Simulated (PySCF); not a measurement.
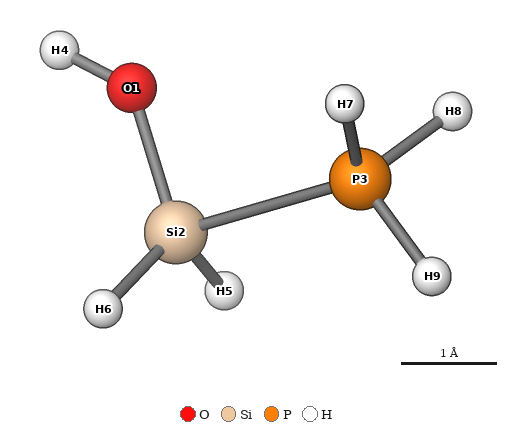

*The structure as given in the input (ball-and-stick view, seen at a tilt; atoms are numbered from 1 in the order of the input).*

Bond lengths as drawn: H–O 0.96 Å, H–P 1.38 Å, H–Si 1.45 Å, O–Si 1.60 Å and P–Si 2.35 Å.

# Spin–spin coupling calculation, with input and output: SiPH6O (charge +1)

System: SiPH6O, charge +1.
Method: WP04/IGLO-II indirect spin-spin coupling, non-relativistic, gas phase (PySCF 2.14.0).

Some settings of this run were made unusual or wrong on purpose. The geometry comes from this level: GFN2-xTB. Figures and captions count atoms from 1; the log counts them from 0 in places.

**Log**
```
start from random orthonormal orbitals
final grid: 67296 points
cycle   1  E = -677.3356371652  dE = -8.382e+02  |g| = 2.630e+01  |ddm| = 9.968e+01
cycle   2  E = -631.2854222929  dE =  4.605e+01  |g| = 2.226e+01  |ddm| = 3.705e+01
cycle   3  E = -692.9295029317  dE = -6.164e+01  |g| = 1.109e+01  |ddm| = 3.668e+01
cycle   4  E = -699.2521832835  dE = -6.323e+00  |g| = 8.196e+00  |ddm| = 1.034e+01
cycle   5  E = -703.6651225468  dE = -4.413e+00  |g| = 4.358e+00  |ddm| = 1.027e+01
cycle   6  E = -695.9274467397  dE =  7.738e+00  |g| = 6.989e+00  |ddm| = 9.205e+00
cycle   7  E = -710.3797065731  dE = -1.445e+01  |g| = 4.815e+00  |ddm| = 4.054e+00
cycle   8  E = -712.6554045282  dE = -2.276e+00  |g| = 3.795e+00  |ddm| = 1.529e+00
cycle   9  E = -716.7218155716  dE = -4.066e+00  |g| = 2.284e+00  |ddm| = 3.157e+00
cycle  10  E = -717.3174240621  dE = -5.956e-01  |g| = 1.324e+00  |ddm| = 1.418e+00
cycle  11  E = -717.7786927800  dE = -4.613e-01  |g| = 6.768e-01  |ddm| = 1.202e+00
cycle  12  E = -717.8666344275  dE = -8.794e-02  |g| = 2.414e-01  |ddm| = 5.514e-01
cycle  13  E = -717.8780714402  dE = -1.144e-02  |g| = 5.595e-02  |ddm| = 1.883e-01
cycle  14  E = -717.8787343532  dE = -6.629e-04  |g| = 1.331e-02  |ddm| = 4.792e-02
cycle  15  E = -717.8787679173  dE = -3.356e-05  |g| = 1.603e-03  |ddm| = 1.071e-02
cycle  16  E = -717.8787685203  dE = -6.030e-07  |g| = 3.147e-04  |ddm| = 1.609e-03
cycle  17  E = -717.8787685507  dE = -3.042e-08  |g| = 9.327e-05  |ddm| = 3.525e-04
cycle  18  E = -717.8787685532  dE = -2.483e-09  |g| = 1.520e-05  |ddm| = 8.714e-05
cycle  19  E = -717.8787685533  dE = -6.878e-11  |g| = 3.393e-06  |ddm| = 1.738e-05
converged SCF energy = -717.8787685533

Indirect spin-spin couplings (Hz)
  i      j    bonds     total        FC       PSO       DSO        SD
  0 O    1 Si   1    -21.713   -14.124    -7.608     0.037    -0.017
  0 O    2 P    2    -55.164   -55.111     0.197    -0.006    -0.243
  0 O    3 H    1   -115.033  -103.658   -10.078    -0.456    -0.840
  0 O    4 H    2     -3.879    -4.054    -0.149     0.283     0.041
  0 O    5 H    2     -3.938    -4.112    -0.150     0.283     0.040
  0 O    6 H    3      1.108     1.106     0.003     0.004    -0.005
  0 O    7 H    3      1.055     1.043    -0.027     0.043    -0.004
  0 O    8 H    3    -10.294   -10.409    -0.166     0.275     0.006
  1 Si   2 P    1    -48.017   -43.594     2.473    -0.070    -6.826
  1 Si   3 H    2    -13.166   -13.427    -0.224     0.795    -0.310
  1 Si   4 H    1   -320.016  -320.406     1.263    -0.255    -0.619
  1 Si   5 H    1   -320.379  -320.769     1.263    -0.255    -0.619
  1 Si   6 H    2     -0.902    -1.005    -0.130     0.237    -0.005
  1 Si   7 H    2     -1.333    -1.452    -0.115     0.236    -0.002
  1 Si   8 H    2     -9.070    -9.156    -0.123     0.224    -0.015
  2 P    3 H    3     33.027    33.245     0.829    -0.911    -0.135
  2 P    4 H    2     57.926    57.896     0.064    -0.213     0.180
  2 P    5 H    2     58.359    58.329     0.063    -0.213     0.180
  2 P    6 H    1    418.686   416.694     1.494     0.257     0.241
  2 P    7 H    1    413.283   411.257     1.550     0.252     0.224
  2 P    8 H    1    385.195   383.032     1.766     0.235     0.161
  3 H    4 H    3     -1.848    -1.389     1.768    -2.221    -0.007
  3 H    5 H    3     -1.857    -1.395     1.784    -2.238    -0.007
  3 H    6 H    4     -0.859    -0.654     1.432    -1.623    -0.013
  3 H    7 H    4     -0.719    -0.474     1.468    -1.698    -0.015
  3 H    8 H    4      3.565     4.033     1.858    -2.328     0.001
  4 H    5 H    2     34.855    35.598     2.131    -2.912     0.038
  4 H    6 H    3      7.887     8.510     1.610    -2.240     0.008
  4 H    7 H    3     -1.711    -1.597     0.281    -0.408     0.014
  4 H    8 H    3     -0.736    -0.513     0.529    -0.751    -0.001
  5 H    6 H    3     -1.848    -1.661     0.447    -0.638     0.004
  5 H    7 H    3      8.618     9.243     1.611    -2.245     0.008
  5 H    8 H    3     -1.296    -1.152     0.351    -0.503     0.008
  6 H    7 H    2     -9.948    -9.538     1.528    -2.099     0.161
  6 H    8 H    2     -9.938    -9.495     1.593    -2.192     0.157
  7 H    8 H    2    -10.121    -9.686     1.588    -2.181     0.158
```

This output came from the following input.

**Input**
```
{"job": {"kind": "j", "xc": "WP04", "basis": "IGLO-II", "scf": {"guess": "random", "max_cycle": 73}}, "charge": 1, "multiplicity": 1}
O     -1.440726     0.905594    -0.391877
Si    -0.977191    -0.482037     0.247682
P      1.305894     0.033662     0.052279
H     -2.308105     1.264085    -0.574066
H     -1.143799    -1.648908    -0.604955
H     -1.181476    -0.610170     1.682402
H      1.722271     1.230536     0.590382
H      1.822867     0.144193    -1.218939
H      2.213826    -0.830962     0.619152
```

The first line tells a small driver script what to run in PySCF; the rest is the geometry in Å.

Launched with:
```bash
OMP_NUM_THREADS=1 python <driver script> task.json out
```

**What the run reported**

- outcome: converged
- total energy: −717.878769 hartree
- HOMO: −15.37 eV
- LUMO: −7.70 eV
- hardware: 1 CPU thread, shared host
- wall time: 25 s
- peak memory: 0.58 GiB

Some settings of this run were drawn to be unusual or wrong. It converged; results that depend on the unusual settings are not reference values.

Hardware used: one thread of Arm Neoverse N1. The machine was shared with other jobs.
